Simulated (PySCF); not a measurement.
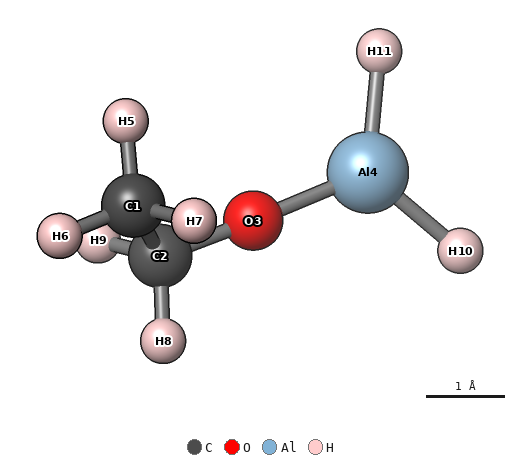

Fig. 1: The structure as given in the input (ball-and-stick view, seen at a tilt; atoms are numbered from 1 in the order of the input). Sticks mark near contacts.

## C₂H₇AlO: one change and its effect

System: C₂H₇AlO.
Method of run 1: GIAO PBE0/6-311+G(2d,p) NMR shielding, non-relativistic, gas phase (PySCF 2.14.0).

The geometry comes from this level: PBE0-D3(BJ)/def2-SVP. Text and figures count atoms from 1; the logs count them from 0 in places.

**The input, run 1**
```
{"job": {"kind": "nmr", "xc": "PBE0", "basis": "6-311+G(2d,p)", "pop": true}, "charge": 0, "multiplicity": 1}
C     -1.584919     0.205505     0.042633
C     -0.509530    -0.520932    -0.741690
O      0.760106    -0.158751    -0.337385
Al     2.234118     0.350874     0.274191
H     -1.503198     1.294120    -0.099273
H     -2.588150    -0.111525    -0.281725
H     -1.489133    -0.008142     1.118686
H     -0.643952    -1.614179    -0.629035
H     -0.630456    -0.302893    -1.819821
H      3.223258    -0.741494     0.858092
H      2.589136     1.895280     0.230533
```

The first line tells a small driver script what to run in PySCF; the rest is the geometry in Å.

Command:
```bash
OMP_NUM_THREADS=1 python <driver script> task.json out
```

Hardware: 1 CPU thread, shared host.

**Output (run 1)**
```
coarse grid: 9224 points
cycle   1  E = -397.7414554881  dE =  1.548e-01  |g| = 7.621e-01  |ddm| = 2.398e+00
cycle   2  E = -397.4181543303  dE =  3.233e-01  |g| = 1.472e+00  |ddm| = 1.323e+00
cycle   3  E = -397.8476576839  dE = -4.295e-01  |g| = 1.257e-01  |ddm| = 1.004e+00
cycle   4  E = -397.8504347564  dE = -2.777e-03  |g| = 5.605e-02  |ddm| = 1.015e-01
cycle   5  E = -397.8511509458  dE = -7.162e-04  |g| = 7.525e-03  |ddm| = 3.699e-02
cycle   6  E = -397.8511625526  dE = -1.161e-05  |g| = 1.163e-03  |ddm| = 5.862e-03
cycle   7  E = -397.8511627693  dE = -2.167e-07  |g| = 5.823e-04  |ddm| = 1.135e-03
final grid: 83120 points
cycle   8  E = -397.8545346063  dE = -3.083e-05  |g| = 9.015e-03  |ddm| = 3.200e-02
cycle   9  E = -397.8545154977  dE =  1.911e-05  |g| = 1.371e-02  |ddm| = 1.040e-02
cycle  10  E = -397.8545482345  dE = -3.274e-05  |g| = 1.343e-03  |ddm| = 6.571e-03
cycle  11  E = -397.8545486099  dE = -3.755e-07  |g| = 2.508e-04  |ddm| = 9.448e-04
cycle  12  E = -397.8545486253  dE = -1.541e-08  |g| = 2.859e-05  |ddm| = 1.795e-04
cycle  13  E = -397.8545486255  dE = -1.909e-10  |g| = 6.907e-06  |ddm| = 4.268e-05
converged SCF energy = -397.8545486255

GIAO shielding tensors (ppm)
atom      isotropic    diamagn.    paramagn.     s11        s22        s33       span
  0 C      163.719     243.886     -80.167    143.285    162.030    185.841     42.556
  1 C      124.941     239.060    -114.119     96.387    110.752    167.684     71.297
  2 O      231.101     390.879    -159.778    161.183    203.434    328.685    167.502
  3 Al     410.632     794.340    -383.707    344.644    393.910    493.344    148.700
  4 H       30.155      29.320       0.835     27.378     28.465     34.620      7.242
  5 H       30.462      29.000       1.462     27.093     27.683     36.609      9.516
  6 H       30.382      29.437       0.945     27.645     28.692     34.808      7.163
  7 H       27.315      29.016      -1.701     22.464     27.546     31.935      9.471
  8 H       27.376      28.952      -1.576     22.592     27.485     32.050      9.458
  9 H       26.667      28.805      -2.138     23.370     24.663     31.969      8.598
 10 H       26.628      28.748      -2.120     23.247     24.874     31.764      8.517
```

For run 2 the input was changed thus:
```diff
-"basis": "6-311+G(2d,p)"
+"basis": "6-31G*"
```

What does this change do to the results?

The total energy of run 2 is 48.3 kcal/mol higher, which measures the change of settings and not a stability. The HOMO goes from −7.57 to −7.39 eV. The LUMO goes from −0.98 to −0.75 eV. The dipole moment goes from 0.91 to 1.00 D. Of all shieldings, the largest change is that of Al4, by +46.5 ppm. Diffuse functions give room to the loosely bound empty orbitals, which lowers the LUMO. The SCF takes 12 iterations against 13. The basis functions go from 158 to 74.

**Output (run 2)**
```
coarse grid: 9224 points
cycle   1  E = -397.7128175357  dE =  1.610e-01  |g| = 7.179e-01  |ddm| = 2.701e+00
cycle   2  E = -397.4103980960  dE =  3.024e-01  |g| = 1.390e+00  |ddm| = 1.610e+00
cycle   3  E = -397.8154107128  dE = -4.050e-01  |g| = 1.115e-01  |ddm| = 1.172e+00
cycle   4  E = -397.8177628812  dE = -2.352e-03  |g| = 5.149e-02  |ddm| = 1.299e-01
cycle   5  E = -397.8184113447  dE = -6.485e-04  |g| = 4.847e-03  |ddm| = 4.331e-02
cycle   6  E = -397.8184174058  dE = -6.061e-06  |g| = 8.426e-04  |ddm| = 4.516e-03
final grid: 83120 points
cycle   7  E = -397.7776359320  dE = -7.163e-06  |g| = 8.812e-03  |ddm| = 1.371e-02
cycle   8  E = -397.7776216467  dE =  1.429e-05  |g| = 1.243e-02  |ddm| = 1.449e-02
cycle   9  E = -397.7776521256  dE = -3.048e-05  |g| = 1.374e-03  |ddm| = 8.687e-03
cycle  10  E = -397.7776525579  dE = -4.323e-07  |g| = 9.296e-05  |ddm| = 1.215e-03
cycle  11  E = -397.7776525599  dE = -2.021e-09  |g| = 1.592e-05  |ddm| = 1.076e-04
cycle  12  E = -397.7776525600  dE = -6.651e-11  |g| = 5.859e-06  |ddm| = 2.606e-05
converged SCF energy = -397.7776525600

GIAO shielding tensors (ppm)
atom      isotropic    diamagn.    paramagn.     s11        s22        s33       span
  0 C      171.440     248.604     -77.164    152.127    170.142    192.052     39.926
  1 C      133.567     238.387    -104.820    105.248    120.141    175.311     70.063
  2 O      234.321     391.779    -157.458    163.318    196.022    343.625    180.307
  3 Al     457.085     796.529    -339.444    405.673    443.668    521.912    116.239
  4 H       30.543      29.652       0.891     27.639     29.016     34.974      7.335
  5 H       31.046      29.064       1.982     27.699     28.540     36.899      9.200
  6 H       30.780      29.847       0.933     27.842     29.237     35.262      7.421
  7 H       27.693      28.103      -0.410     22.867     28.021     32.190      9.322
  8 H       27.770      27.952      -0.182     22.916     28.019     32.377      9.461
  9 H       26.854      28.567      -1.713     23.556     24.560     32.447      8.891
 10 H       26.828      28.784      -1.956     23.455     24.775     32.253      8.797
```

**The two runs side by side**

| quantity | run 1 | run 2 |
| --- | --- | --- |
| outcome | converged | converged |
| total energy (hartree) | −397.854549 | −397.777653 |
| HOMO (eV) | −7.57 | −7.39 |
| LUMO (eV) | −0.98 | −0.75 |
| dipole moment (D) | 0.91 | 1.00 |
| shielding of C1 (ppm) | 163.7 | 171.4 |
| shielding of C2 (ppm) | 124.9 | 133.6 |
| shielding of O3 (ppm) | 231.1 | 234.3 |
| shielding of Al4 (ppm) | 410.6 | 457.1 |
| shielding of H6 (ppm) | 30.5 | 31.0 |
| shielding of H7 (ppm) | 30.4 | 30.8 |
| shielding of H9 (ppm) | 27.4 | 27.8 |
| SCF iterations | 13 | 12 |
| basis functions | 158 | 74 |
| wall time (shared host) | 17 s | 7.3 s |

Hardware used for the timed runs behind this: one thread of Arm Neoverse N1. The machines were shared with other jobs.
